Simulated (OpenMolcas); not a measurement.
# One shape, several levels: CH3BF2 (SMILES CB(F)F)

Wanted: a comparison of 6 runs (HF/STO-3G, HF/3-21G, B3LYP/6-31G*, BP86/6-311G**, CCSD/6-31G**) of CH3BF2. 

The results are computed with OpenMolcas 26.06.

7 further runs of the same task are left out: 7 set aside as unsound or not needed.

## 1. The system as given

CH3BF2 has 7 atoms, charge 0, and is taken as a singlet. SMILES: `CB(F)F`. Geometry: relaxed at GFN2-xTB.

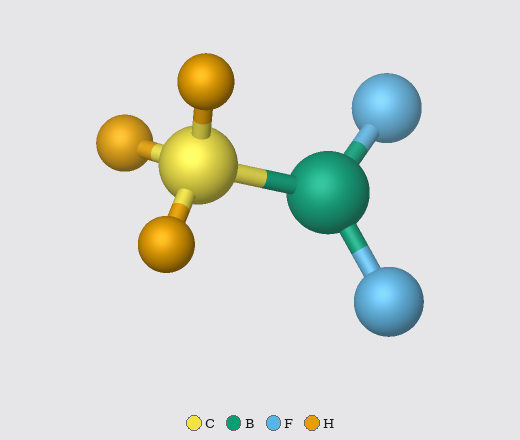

Viewed from a chosen angle; carbon yellow, boron teal, fluorine blue, hydrogen amber.

## 2. Energy and gradient at HF/STO-3G (run 1)

Contents of geom.xyz:

```xyz
7

C     -0.110540     0.700900    -0.044640
B      0.142890    -0.844640     0.070810
F      0.669080    -1.420670     1.133000
F     -0.154290    -1.692090    -0.894480
H      0.228690     1.239800     0.833860
H      0.394790     1.111550    -0.916210
H     -1.170620     0.905150    -0.182340
```

Contents of mol.input:

```
&GATEWAY
 BasLib = $CurrDir
 Coord = geom.xyz
 Basis = STO-3G
 Group = NoSym

&SEWARD

&SCF
 Thresholds = 1e-10 1e-07 1e-07 1e-05
 PrOrbitals = 1 1

&ALASKA
```

The basis set STO-3G is read from a file made from the Basis Set Exchange's data (not shown).

The run is started by

```console
$ export MOLCAS_MEM=1860
$ pymolcas mol.input > mol.log
```

Standard output:

```text
--- Start Module: gateway ---
[...]
--- Stop Module: gateway /rc=_RC_ALL_IS_WELL_ ---
[...]
      Basis functions           23
[...]
--- Start Module: scf ---
[...]
       Convergence after  11 Iterations
[...]
::    Total SCF energy                               -259.7317712795
[...]
      Total spin, S                                     0.0000000000
[...]
      Total electronic charge=   32.000000
      Total            charge=   -0.000000
[...]
      Dipole Moment (debye):
      Origin of the operator (angstrom)=    0.1480   -0.8862    0.0704
                   X= -1.4863E-01               Y=  8.0897E-01               Z= -8.4026E-02           Total=  8.2680E-01
      Quadrupole Moment (debye*angstrom):
[...]
 *              Molecular gradients               *
 **************************************************
  Irreducible representation: a
 ------------------------------------------------------------------------------------------
                              X                       Y                       Z
 ------------------------------------------------------------------------------------------
  C1                3.27371433695534E-03   -9.73350273913809E-03    3.45025545219413E-03
  B2               -5.23688209171980E-03    3.05237872878390E-02   -2.16782178575334E-03
  F3                3.59788873827327E-03   -1.16009989058199E-02    4.73568774505040E-03
  F4                3.87500611344294E-04   -1.23398358806508E-02   -3.06041652156885E-03
  H5                6.24816378727799E-04    1.01113323451996E-03    1.73772677901951E-03
  H6               -1.22086241494790E-04    1.27635160358186E-03   -2.89857672092975E-03
  H7               -2.52495173207778E-03    8.63065399629548E-04   -1.79685494798731E-03
 ------------------------------------------------------------------------------------------
[...]
```

It took 1.9 s on 1 thread of Arm Neoverse V1, shared host; peak memory 0.37 GiB.

## 3. Energy and gradient at HF/3-21G (run 2)

Contents of mol.xyz:

```xyz
7

C     -0.110540     0.700900    -0.044640
B      0.142890    -0.844640     0.070810
F      0.669080    -1.420670     1.133000
F     -0.154290    -1.692090    -0.894480
H      0.228690     1.239800     0.833860
H      0.394790     1.111550    -0.916210
H     -1.170620     0.905150    -0.182340
```

Contents of job.inp:

```
>>> EXPORT MOLCAS_PRINT=2

&GATEWAY
  BASLIB=$CurrDir
  COORD=mol.xyz
  BASIS=3-21G
  GROUP=NoSym

&SEWARD

&SCF
  THRESHOLDS=1e-10 1e-07 1e-07 1e-05
  PRORBITALS=1 1

&ALASKA
```

The basis set 3-21G is read from a file made from the Basis Set Exchange's data (not shown).

The run is started by

```console
$ export MOLCAS_MEM=1860
$ pymolcas job.inp > job.log
```

Standard output:

```text
--- Start Module: gateway ---
[...]
--- Stop Module: gateway /rc=_RC_ALL_IS_WELL_ ---
[...]
      Basis functions           42
[...]
--- Start Module: scf ---
[...]
       Convergence after  12 Iterations
[...]
::    Total SCF energy                               -261.9100018698
[...]
      Total spin, S                                     0.0000000000
[...]
      Total electronic charge=   32.000000
      Total            charge=   -0.000000
[...]
      Dipole Moment (debye):
      Origin of the operator (angstrom)=    0.1480   -0.8862    0.0704
                   X= -3.6155E-01               Y=  2.0013E+00               Z= -2.0413E-01           Total=  2.0439E+00
      Quadrupole Moment (debye*angstrom):
[...]
 *              Molecular gradients               *
 **************************************************
  Irreducible representation: a
 ------------------------------------------------------------------------------------------
                              X                       Y                       Z
 ------------------------------------------------------------------------------------------
  C1               -7.44260837330701E-04    4.41953582061760E-03   -5.35169485183229E-04
  B2                4.54972522487407E-03   -3.30355310910946E-02    1.39411004007728E-03
  F3               -1.29474369246596E-02    1.02355234492348E-02   -2.76116434922180E-02
  F4                8.92997311627663E-03    1.70113738238200E-02    2.61244957832965E-02
  H5                4.22342512658269E-04    9.65131759631532E-04    1.10692308213789E-03
  H6               -2.08692363691476E-04    2.85419005856102E-04   -2.07491694466988E-04
  H7               -1.65072814883871E-06    1.18547231908295E-04   -2.71224233666489E-04
 ------------------------------------------------------------------------------------------
[...]
```

Wall time 2.1 s (1 thread of Arm Neoverse V1, shared host); peak memory 0.37 GiB.

Runs 3 to 4 aren't shown in full; the table further down has their settings and results.

## 4. Energy and forces at BP86/6-311G(d,p) (run 5)

Contents of test.input:

```
>>> EXPORT MOLCAS_PRINT=2

&GATEWAY
 BasLib=$CurrDir
 Coord
 7
 angstrom
 C       -0.110540       0.700900      -0.044640
 B        0.142890      -0.844640       0.070810
 F        0.669080      -1.420670       1.133000
 F       -0.154290      -1.692090      -0.894480
 H        0.228690       1.239800       0.833860
 H        0.394790       1.111550      -0.916210
 H       -1.170620       0.905150      -0.182340
 Basis=6-311Gss
 Group=NoSym

&SEWARD
 GridInput
 Grid=UltraFine
 End of Grid

&SCF
 KSDFT=2
 1.0 GGA_X_B88
 1.0 GGA_C_P86
 Thresholds=1e-10 1e-07 1e-07 1e-05
 PrOrbitals=1 2

&ALASKA
```

The basis set 6-311G** is read from a file made from the Basis Set Exchange's data (not shown).

The run is started by

```console
$ export MOLCAS_MEM=1860
$ pymolcas test.input > test.log
```

Standard output:

```text
--- Start Module: gateway ---
[...]
--- Stop Module: gateway /rc=_RC_ALL_IS_WELL_ ---
[...]
      Basis functions           90
[...]
--- Start Module: scf ---
[...]
       Convergence after  14 Iterations
[...]
::    Total KS-DFT energy                            -264.6436195699
[...]
      Total spin, S                                     0.0000000000
[...]
      Total electronic charge=   32.000000
      Total            charge=   -0.000000
[...]
      Dipole Moment (debye):
      Origin of the operator (angstrom)=    0.1480   -0.8862    0.0704
                   X= -2.7697E-01               Y=  1.5182E+00               Z= -1.5819E-01           Total=  1.5514E+00
      Quadrupole Moment (debye*angstrom):
[...]
 *              Molecular gradients               *
 **************************************************
  Irreducible representation: a
 ------------------------------------------------------------------------------------------
                              X                       Y                       Z
 ------------------------------------------------------------------------------------------
  C1               -3.04291312068883E-03    1.20086569092521E-02   -2.92688632093113E-03
  B2                2.48215506967520E-03   -1.61880338751432E-02    1.20711671751206E-03
  F3               -8.72435948925077E-03    3.72741046401348E-03   -1.95793542985712E-02
  F4                6.94496603012773E-03    9.04640470407791E-03    1.90617134075204E-02
  H5               -2.76942981515194E-03   -4.40844552233965E-03   -7.39557428958548E-03
  H6               -4.08834400464952E-03   -2.93117196148440E-03    7.97689859915884E-03
  H7                9.19792532989705E-03   -1.25482071831251E-03    1.65608618493290E-03
 ------------------------------------------------------------------------------------------
[...]
```

It took 28 s on 1 thread of Arm Neoverse V1, shared host; peak memory 0.49 GiB.

## 5. A single-point energy at CCSD/6-31G(d,p) (spherical functions) (run 6)

Contents of run.inp:

```
* CH3BF2 CCSD

&GATEWAY
  BasLib = $CurrDir
  BasisSet
  C.6-31Gss....
  C1 -0.110540 0.700900 -0.044640 angstrom
  End of Basis
  BasisSet
  B.6-31Gss....
  B2 0.142890 -0.844640 0.070810 angstrom
  End of Basis
  BasisSet
  F.6-31Gss....
  F3 0.669080 -1.420670 1.133000 angstrom
  F4 -0.154290 -1.692090 -0.894480 angstrom
  End of Basis
  BasisSet
  H.6-31Gss....
  H5 0.228690 1.239800 0.833860 angstrom
  H6 0.394790 1.111550 -0.916210 angstrom
  H7 -1.170620 0.905150 -0.182340 angstrom
  End of Basis

&SEWARD

&SCF
  Thresholds = 1e-10 1e-07 1e-07 1e-05
  PrOrbitals = 1 1

&RASSCF
  FileOrb = $Project.ScfOrb
  Spin = 1
  Nactel = 0 0 0
  Inactive = 16
  Ras2 = 0
  OutOrbitals = Canonical
  OrbListing = NoCore

&MOTRA
  JobIph
  Frozen = 4

&CCSDT
  CCSD
  Iterations = 80
  Accuracy = 1e-08
  Extrapolation = 5 4
```

The basis set 6-31G** is read from a file made from the Basis Set Exchange's data (not shown).

The run is started by

```console
$ export MOLCAS_MEM=1860
$ pymolcas run.inp > run.log
```

Standard output:

```text
--- Start Module: gateway ---
[...]
--- Stop Module: gateway /rc=_RC_ALL_IS_WELL_ ---
[...]
      Basis functions           71
[...]
       Convergence after  12 Iterations
[...]
::    Total SCF energy                               -263.3188170196
[...]
      Total spin, S                                     0.0000000000
[...]
      Number of active orbitals                  0
[...]
      Spin quantum number                      0.0
[...]
      Active orbitals                            0
[...]
      Number of CSFs                             1
[...]
      Number of root(s) required                 1
[...]
      Convergence after  4 iterations
[...]
      Natural orbitals and occupation numbers for root  1
      ************************************************************************************************************************
      *                                                    Final results                                                     *
      ************************************************************************************************************************
[...]
::    RASSCF root number  1 Total energy:   -263.31881702
[...]
      Total electronic charge=   32.000000
      Total            charge=   -0.000000
[...]
      Dipole Moment (debye):
      Origin of the operator (angstrom)=    0.1480   -0.8862    0.0704
                   X= -3.0594E-01               Y=  1.7220E+00               Z= -1.6614E-01           Total=  1.7568E+00
      Quadrupole Moment (debye*angstrom):
[...]
--- Start Module: motra ---
[...]
--- Stop Module: motra /rc=_RC_ALL_IS_WELL_ ---
--- Start Module: ccsdt ---
[...]
      Convergence after                    15  Iterations
      Total energy (diff) :    -263.90064552       0.00000000
[...]
--- Stop Module: ccsdt /rc=_RC_ALL_IS_WELL_ ---
[...]
```

Wall time 18 s (1 thread of Arm Neoverse V1, shared host); peak memory 0.42 GiB.

## 6. The series

| run | level | integration grid | Cartesian functions | energy (Eh) | dipole moment (D) of the reference | HOMO energy (eV) | LUMO energy (eV) | wall time |
| --- | --- | --- | --- | --- | --- | --- | --- | --- |
| 1 | HF/STO-3G | – | no | -259.731771 | 0.83 | -11.10 | 8.68 | 1.9 s |
| 2 | HF/3-21G | – | no | -261.910002 | 2.04 | -14.20 | 4.70 | 2.1 s |
| 3 | B3LYP/6-31G* (spherical functions) | UltraFine | no | -264.575474 | 1.50 | -9.65 | 0.64 | 18 s |
| 4 | B3LYP/6-31G* (Cartesian functions) | UltraFine | yes | -264.578899 | 1.50 | -9.66 | 0.63 | 19 s |
| 5 | BP86/6-311G** | UltraFine | no | -264.643620 | 1.55 | -8.66 | -0.62 | 28 s |
| 6 | CCSD/6-31G** (spherical functions) | – | no | -263.900646 | 1.76 | -14.14 | 4.91 | 18 s |

## 7. Summary of results

```
                                          quantity          value
                               run 6: total energy  -263.90065 Eh
         run 6: dipole moment (mean-field density)         1.76 D
        run 6: HOMO energy (Hartree–Fock orbitals)      -14.14 eV
        run 6: LUMO energy (Hartree–Fock orbitals)        4.91 eV
      run 6: HOMO–LUMO gap (Hartree–Fock orbitals)       19.05 eV
run 6: correlation energy (4 core orbitals frozen)     -581.8 mEh
```

Over runs 1, 2, 3, 4, 5 the dipole moment (its size) runs from 0.83 D (HF/STO-3G) to 2.04 D (HF/3-21G). Over runs 1, 2, 3, 4, 5 the HOMO–LUMO gap runs from 8.04 eV (BP86/6-311G**) to 19.78 eV (HF/STO-3G). The two ends differ in method and basis. Totals of different functionals can't be ranked against each other. In run 1 the basis is minimal, so the values are rough. All runs together took 87 s, the longest 28 s.
